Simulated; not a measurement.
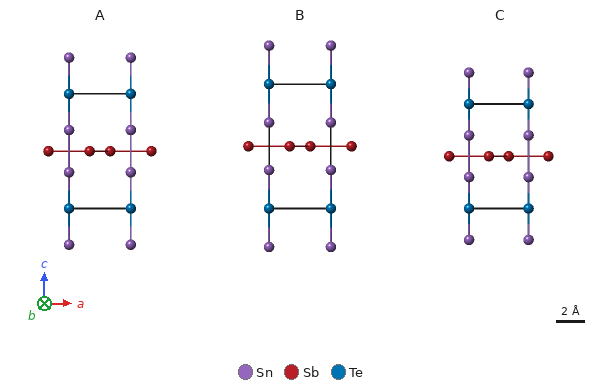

3 geometries from one relaxation of solid Sn$_{2}$Sb$_{2}$Te (a generated structure, set up in P6/mmm) (coarse preliminary run), in shuffled order. The picture is a ball-and-stick view of the cell of the calculation, seen along the b axis.

The calculation used DFT PBE, scalar-relativistic, plane waves, PAW. Settings: plane-wave cutoff 420 eV; k-point mesh 6 × 6 × 2; occupations gaussian; smearing width 0.1 eV; no spin polarisation; cell and atoms relaxed; force threshold 0.04 eV/Å; at most 70 steps.

Put them in the order of the run, from the start to the converged end.

C, A, B. They are steps 0, 2, 9, at +3.780 eV per cell of the calculation, +0.402 eV per cell of the calculation relative to the last. After 7 accepted moves (9 points after the start) the energy has fallen by 3.780 eV per cell of the calculation. The largest force component goes from 7.2 to 0.0068 eV/Å. The pressure goes from 18.71 to −0.02 GPa. The SCF was repeated twice at an unchanged geometry on a basis and grid sized afresh for the cell, which shifted the energy by 37.0 meV per cell of the calculation at most. The largest moves relative to the cell, 0.081 Å, are those of Sn atoms. Sb and Te stay in place. The drawn cell changes as follows: a = b 5.015 → 5.214 Å (+4.0 %), c 7.627 → 9.082 Å (+19.1 %); the volume changes by +28.7 %. Some distances before and after: Sn–Te 2.291 → 2.809 Å, Sn–Sn 3.045 → 3.465 Å, Sb–Sb 2.895 → 3.010 Å. The space group stays P6/mmm (No. 191).

Limits of the set-up: the k-point mesh is coarse for a cell with partly filled bands; layers or molecules are held without a dispersion correction, so their spacing is unreliable.

Timing: the PBE cell relaxation behind this (5 atoms in its input) took 2.5 min on one thread of Intel Xeon at 2.5 GHz (Skylake/Cascade Lake), with a peak memory of 0.55 GiB. Launch command: `dft run input.yaml --threads 1 --pin off --max-ram 2560MiB --backend cpu --events-out ev --progress --plain --runs-dir out`. The host was shared, and the program was a development build.
